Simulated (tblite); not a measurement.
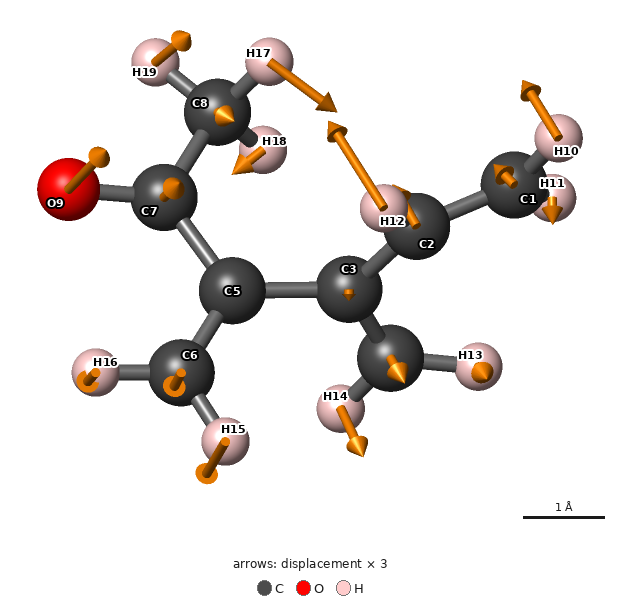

A relaxation of C₈H₁₀O. The starting structure is drawn; orange arrows show the displacements, 3 times their true length. The two geometries are superimposed by the best rigid fit.

The picture is a ball-and-stick view, seen at a tilt.

The calculation used tblite 0.8.0, GFN2-xTB geometry optimisation, gas phase. 

Question: What happened in the run?

Answer: The atom that moves furthest after the best rigid fit is an H atom (0.50 Å). Largest moves by element: H 0.50 Å, O 0.43 Å, C 0.24 Å. Near-neighbour distances that change, for instance: C–H 1.105 → 1.076 Å, C–C 1.354 → 1.327 Å, C–C 1.514 → 1.493 Å, C–C 1.460 → 1.480 Å. Among the angles between lasting bonds that change: C–C–C 120.4° → 115.6°, H–C–H 111.2° → 107.9°, C–C–C 117.3° → 120.5°. The energy falls by 0.183 eV in 114 geometry steps. Cost: 1.2 s on 1 thread of Arm Neoverse N1, on a shared host.
